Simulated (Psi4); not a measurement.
## Single-point calculation of C2H6GeO

C2H6GeO, SMILES C[CH2][Ge][OH], computed with B3LYP/def2-TZVPP, RKS (Psi4 1.11).

The geometry comes from this level: PBE0-D4/def2-TZVP.

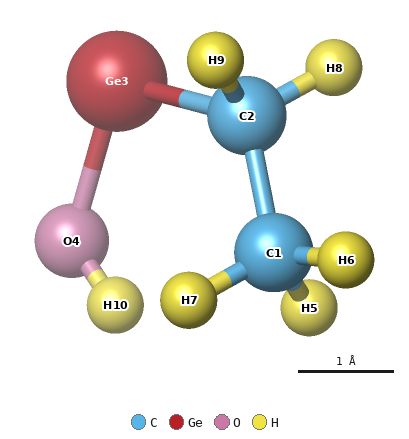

Figure 1. The structure as given in the input (ball-and-stick view, seen at a tilt; atoms are numbered from 1 in the order of the input). Sticks mark near contacts. Bond lengths as drawn: C–C 1.52 Å, C–Ge 2.01 Å, C–H 1.09 to 1.10 Å, Ge–O 1.79 Å and H–O 0.96 Å.

The input (calc.py)
```python
import psi4

psi4.set_memory('1600 MB')
psi4.set_num_threads(1)
psi4.set_output_file('run.log', False)

m = psi4.geometry("""
0 1
C     -0.824700     0.531500     0.018600
C     -0.028700    -0.493800     0.806900
Ge     1.717500    -1.148700     0.045400
O      1.753200    -0.211400    -1.478100
H     -1.110900     0.152100    -0.967700
H     -1.752000     0.814600     0.524700
H     -0.257300     1.455500    -0.133500
H     -0.623500    -1.399400     0.989500
H      0.215100    -0.117700     1.810000
H      0.994400     0.366000    -1.612700
symmetry c1
""")

psi4.set_options({
    'basis': 'def2-TZVPP',
    'scf_type': 'df',
    'guess': 'sap',
})

energy_value = psi4.energy('b3lyp', molecule=m)
print('E =', round(energy_value, 9))
```

Run on 1 thread of Intel Xeon (Granite Rapids), 16 GiB of memory available, shared host.

Run as:
```bash
python calc.py
```

Output
```
h
    h
    h

    -----------------------------------------------------------------------

    Memory:     1.5 GiB
    Threads:    1
                ecpint, einsums, f̶o̶r̶t̶e̶, gauxc, gcp, g̶d̶m̶a̶, geometric, g̶p̶u̶_̶d̶f̶c̶c̶,
                i̶n̶t̶e̶g̶r̶a̶t̶o̶r̶x̶x̶, i̶p̶i̶, libefp, m̶d̶i̶, m̶p̶2̶d̶, m̶r̶c̶c̶, ooo,
                o̶p̶e̶n̶f̶e̶r̶m̶i̶o̶n̶p̶s̶i̶4̶, pcmsolver, p̶s̶i̶4̶f̶o̶c̶k̶c̶i̶, p̶s̶i̶x̶a̶s̶,
                p̶y̶e̶i̶n̶s̶u̶m̶s̶, r̶e̶s̶p̶, s̶i̶m̶i̶n̶t̶, s̶n̶s̶m̶p̶2̶,
                v̶2̶r̶d̶m̶_̶c̶a̶s̶s̶c̶f̶

   => Loading Basis Set <=

    Name: DEF2-TZVPP
    Role: ORBITAL
    Keyword: BASIS

         ---------------------------------------------------------
                                   SCF
                              RKS Reference
                        1 Threads,   1525 MiB Core
         ---------------------------------------------------------

  ==> Geometry <==

    Molecular point group: c1
    Full point group: C1

    Geometry (in Angstrom), charge = 0, multiplicity = 1:

       Center              X                  Y                   Z               Mass
    ------------   -----------------  -----------------  -----------------  -----------------
         C           -2.010124059507     1.253065021934     0.099999954537    12.000000000000
         C           -1.214124059507     0.227765021934     0.888299954537    12.000000000000
         GE           0.532075940493    -0.427134978066     0.126799954537    73.921177761000
         O            0.567775940493     0.510165021934    -1.396700045463    15.994914619570
         H           -2.296324059507     0.873665021934    -0.886300045463     1.007825032230
         H           -2.937424059507     1.536165021934     0.606099954537     1.007825032230
         H           -1.442724059507     2.177065021934    -0.052100045463     1.007825032230
         H           -1.808924059507    -0.677834978066     1.070899954537     1.007825032230
         H           -0.970324059507     0.603865021934     1.891399954537     1.007825032230
         H           -0.191024059507     1.087565021934    -1.531300045463     1.007825032230

  Running in c1 symmetry.

  Rotational constants: A =      0.26710  B =      0.11241  C =      0.08148 [cm^-1]
  Rotational constants: A =   8007.31046  B =   3370.03895  C =   2442.79175 [MHz]
  Nuclear repulsion =  262.294481412801304

  Charge       = 0
  Multiplicity = 1
  Electrons    = 58
  Nalpha       = 29
  Nbeta        = 29

  ==> Algorithm <==

  SCF Algorithm Type is DF.
  DIIS enabled.
  MOM disabled.
  Fractional occupation disabled.
  Guess Type is SAP.
  Energy threshold   = 1.00e-06
  Density threshold  = 1.00e-06
  Integral threshold = 1.00e-12

  ==> Primary Basis <==

  Basis Set: DEF2-TZVPP
    Blend: DEF2-TZVPP
    Number of shells: 85
    Number of basis functions: 225
    Number of Cartesian functions: 253
    Spherical Harmonics?: true
    Max angular momentum: 3

  ==> DFT Potential <==

   => LibXC <=

    Version 7.1.2

   => Composite Functional: B3LYP <=

    B3LYP Hyb-GGA Exchange-Correlation Functional

    Deriv               =              1
    GGA                 =           TRUE
    Meta                =          FALSE

    Exchange Hybrid     =           TRUE
    MP2 Hybrid          =          FALSE

   => Exchange Functionals <=

    0.0800   Slater exchange
    0.7200         Becke 88

   => Exact (HF) Exchange <=

    0.2000               HF

   => Correlation Functionals <=

    0.1900   Vosko, Wilk & Nusair (VWN5_RPA)
    0.8100   Lee, Yang & Parr

   => LibXC Density Thresholds  <==

    XC_HYB_GGA_XC_B3LYP:  1.00E-15

   => Molecular Quadrature <=

    Radial Scheme          =       TREUTLER
    Pruning Scheme         =           NONE
    Nuclear Scheme         =       TREUTLER

    Blocking Scheme        =         OCTREE
    BS radius alpha        =              1
    Pruning alpha          =              1
    Radial Points          =             75
    Spherical Points       =            302
    Total Points           =         213950
    Total Blocks           =           1667
    Max Points             =            256
    Max Functions          =            217
    Weights Tolerance      =       1.00E-15

   => Loading Basis Set <=

    Name: (DEF2-TZVPP AUX)
    Role: JKFIT
    Keyword: DF_BASIS_SCF

  ==> Integral Setup <==

  DFHelper Memory: AOs need 0.235 GiB; user supplied 0.235 GiB.
  SCF_SUBTYPE=INCORE selected. In-core MEM_DF algorithm will be used.
  Using in-core AOs.

  ==> MemDFJK: Density-Fitted J/K Matrices <==

    J tasked:                   Yes
    K tasked:                   Yes
    wK tasked:                   No
    Memory [MiB]:               240
    Algorithm:                 Core
    Schwarz Cutoff:           1E-12
    Mask sparsity (%):       3.0973
    Fitting Condition:        1E-10

   => Auxiliary Basis Set <=

  Basis Set: (DEF2-TZVPP AUX)
    Blend: DEF2-UNIVERSAL-JKFIT
    Number of shells: 171
    Number of basis functions: 601
    Number of Cartesian functions: 762
    Spherical Harmonics?: true
    Max angular momentum: 5

  Cached 50.0% of DFT collocation blocks in 0.517 [GiB].

  Minimum eigenvalue in the overlap matrix is 3.0481116213E-04.
  Reciprocal condition number of the overlap matrix is 3.5424950241E-05.
    Using symmetric orthogonalization.

  ==> Pre-Iterations <==

  ==> SAP guess <==

   => Molecular Quadrature <=

    Radial Scheme          =       TREUTLER
    Pruning Scheme         =           NONE
    Nuclear Scheme         =       TREUTLER

    Blocking Scheme        =         OCTREE
    BS radius alpha        =              1
    Pruning alpha          =              1
    Radial Points          =             75
    Spherical Points       =            302
    Total Points           =         213950
    Total Blocks           =           1667
    Max Points             =            256
    Max Functions          =            217
    Weights Tolerance      =       1.00E-15

   -------------------------------------------------------
    Irrep   Nso     Nmo     Nalpha   Nbeta   Ndocc  Nsocc
   -------------------------------------------------------
     A        225     225      29      29      29       0
   -------------------------------------------------------
    Total     225     225      29      29      29       0
   -------------------------------------------------------

  ==> Iterations <==

                           Total Energy        Delta E     RMS |[F,P]|

   @DF-RKS iter   1: -2226.74828985342674   -2.22675e+03   1.30412e-02 DIIS/ADIIS
   @DF-RKS iter   2: -2199.75771851257514    2.69906e+01   2.13130e-02 DIIS/ADIIS
   @DF-RKS iter   3: -2229.78014011806044   -3.00224e+01   6.94227e-03 DIIS/ADIIS
   @DF-RKS iter   4: -2229.60967357469735    1.70467e-01   7.12842e-03 DIIS/ADIIS
   @DF-RKS iter   5: -2232.11114190223543   -2.50147e+00   1.59609e-03 DIIS/ADIIS
   @DF-RKS iter   6: -2232.16575119637537   -5.46093e-02   8.20092e-04 DIIS/ADIIS
   @DF-RKS iter   7: -2232.17633703833508   -1.05858e-02   4.58765e-04 DIIS/ADIIS
   @DF-RKS iter   8: -2232.17983101447589   -3.49398e-03   1.11488e-04 DIIS/ADIIS
   @DF-RKS iter   9: -2232.18005644866571   -2.25434e-04   3.44114e-05 DIIS
   @DF-RKS iter  10: -2232.18008330053453   -2.68519e-05   5.47979e-06 DIIS
   @DF-RKS iter  11: -2232.18008383779352   -5.37259e-07   2.50976e-06 DIIS
   @DF-RKS iter  12: -2232.18008403643034   -1.98637e-07   7.06210e-07 DIIS
  Energy and wave function converged.

  ==> Post-Iterations <==

   Electrons on quadrature grid:
      Ntotal   =   57.9999689585 ; deviation = -3.104e-05

    Orbital Energies [Eh]
    ---------------------

    Doubly Occupied:

       1A   -398.735751     2A    -49.775470     3A    -44.298390
       4A    -44.295778     5A    -44.294470     6A    -19.125138
       7A    -10.174991     8A    -10.162464     9A     -6.209741
      10A     -4.386956    11A     -4.379775    12A     -4.374714
      13A     -1.211122    14A     -1.206863    15A     -1.202510
      16A     -1.201026    17A     -1.196625    18A     -0.979916
      19A     -0.762428    20A     -0.627553    21A     -0.524459
      22A     -0.453948    23A     -0.451802    24A     -0.400201
      25A     -0.375608    26A     -0.359498    27A     -0.331587
      28A     -0.316557    29A     -0.229648

    Virtual:

      30A     -0.073751    31A      0.005940    32A      0.034449
      33A      0.078397    34A      0.084168    35A      0.090353
      36A      0.104183    37A      0.110523    38A      0.116188
      39A      0.173536    40A      0.188039    41A      0.214009
      42A      0.219300    43A      0.227462    44A      0.251640
      45A      0.271686    46A      0.276130    47A      0.309495
      48A      0.321506    49A      0.323002    50A      0.336794
      51A      0.383274    52A      0.384138    53A      0.405177
      54A      0.422009    55A      0.423623    56A      0.451600
      57A      0.456488    58A      0.467298    59A      0.467666
      60A      0.513253    61A      0.521062    62A      0.561845
      63A      0.597945    64A      0.616733    65A      0.639109
      66A      0.648584    67A      0.695957    68A      0.724668
      69A      0.764388    70A      0.788263    71A      0.812141
      72A      0.859636    73A      0.876402    74A      0.885996
      75A      0.904171    76A      0.925704    77A      0.927530
      78A      0.933934    79A      0.945875    80A      0.970386
      81A      1.000230    82A      1.048079    83A      1.059159
      84A      1.068187    85A      1.095294    86A      1.116620
      87A      1.140036    88A      1.147659    89A      1.182457
      90A      1.203328    91A      1.221422    92A      1.247445
      93A      1.276442    94A      1.299265    95A      1.341417
      96A      1.380706    97A      1.394310    98A      1.413568
      99A      1.432269   100A      1.450548   101A      1.452027
     102A      1.459807   103A      1.488287   104A      1.501374
     105A      1.553530   106A      1.570704   107A      1.628993
     108A      1.667558   109A      1.823637   110A      1.887855
     111A      1.938657   112A      1.938964   113A      1.995651
     114A      2.042526   115A      2.047161   116A      2.087175
     117A      2.104908   118A      2.178698   119A      2.427191
     120A      2.485658   121A      2.503111   122A      2.504747
     123A      2.541274   124A      2.569406   125A      2.582723
     126A      2.586358   127A      2.663977   128A      2.683406
     129A      2.692334   130A      2.701775   131A      2.759839
     132A      2.785442   133A      2.826489   134A      2.842710
     135A      2.864867   136A      2.870923   137A      2.873781
     138A      2.921000   139A      2.994192   140A      3.015112
     141A      3.030710   142A      3.097812   143A      3.113671
     144A      3.151483   145A      3.183420   146A      3.185845
     147A      3.200011   148A      3.214241   149A      3.243495
     150A      3.287946   151A      3.345510   152A      3.390095
     153A      3.444401   154A      3.447470   155A      3.481525
     156A      3.502550   157A      3.534701   158A      3.555421
     159A      3.614542   160A      3.624916   161A      3.638994
     162A      3.706801   163A      3.750856   164A      3.784924
     165A      3.819982   166A      3.855431   167A      3.860305
     168A      3.897688   169A      3.933063   170A      3.961005
     171A      4.008180   172A      4.022914   173A      4.046860
     174A      4.071097   175A      4.079833   176A      4.111855
     177A      4.137839   178A      4.143410   179A      4.188300
     180A      4.231618   181A      4.264662   182A      4.291656
     183A      4.320041   184A      4.343545   185A      4.355510
     186A      4.437637   187A      4.567081   188A      4.569800
     189A      4.635618   190A      4.644314   191A      4.804743
     192A      4.806221   193A      4.874430   194A      4.896956
     195A      4.912303   196A      4.974242   197A      5.003866
     198A      5.166422   199A      5.183676   200A      5.201458
     201A      5.220240   202A      5.283843   203A      5.313497
     204A      5.344500   205A      5.390651   206A      5.412854
     207A      5.432842   208A      5.465719   209A      5.508836
     210A      5.515763   211A      5.644670   212A      5.646455
     213A      5.684855   214A      5.925715   215A      6.407241
     216A      6.494748   217A      6.517032   218A      6.649314
     219A      6.655950   220A      6.975838   221A      7.176535
     222A      7.396146   223A     23.099360   224A     23.587701
     225A     43.654318

    Final Occupation by Irrep:
              A
    DOCC [    29 ]
    NA   [    29 ]
    NB   [    29 ]

  @DF-RKS Final Energy: -2232.18008403643034

   => Energetics <=

    Nuclear Repulsion Energy =            262.2944814128013036
    One-Electron Energy =               -3627.5347029784788901
    Two-Electron Energy =                1214.2610902797694052
    DFT Exchange-Correlation Energy =     -81.2009527505225890
    Empirical Dispersion Energy =           0.0000000000000000
    VV10 Nonlocal Energy =                  0.0000000000000000
    Total Energy =                      -2232.1800840364303440

Computation Completed

Properties will be evaluated at   0.000000,   0.000000,   0.000000 [a0]

Properties computed using the SCF density matrix

 Multipole Moments:

 ------------------------------------------------------------------------------------
     Multipole            Electronic (a.u.)      Nuclear  (a.u.)        Total (a.u.)
 ------------------------------------------------------------------------------------

 L = 1.  Multiply by 2.5417464519 to convert [e a0] to [Debye]
 Dipole X            :         13.3266964          -14.0285623           -0.7018658
 Dipole Y            :         -9.0642510            9.2567691            0.1925181
 Dipole Z            :          0.5835703           -0.1653560            0.4182143
 Magnitude           :                                                    0.8393939

 ------------------------------------------------------------------------------------

	total time  =         17 seconds =       0.28 minutes
```

Standard output
```
E = -2232.180084036
```

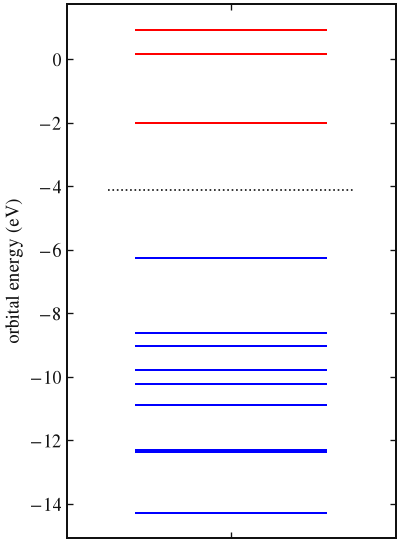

Figure 2. Orbital energies near the frontier; the dotted line parts filled from empty levels, and levels within 0.02 eV of each other stand side by side. Highest filled −6.25 eV, lowest empty −2.01 eV, 4.24 eV apart.

Summary

| quantity | value |
| --- | --- |
| outcome | converged |
| total energy | −2232.180084 hartree |
| basis functions | 225 |
| HOMO | −6.25 eV |
| LUMO | −2.01 eV |
| dipole moment | 2.13 D |
| wall time | 19 s |
| peak memory | 0.98 GiB |
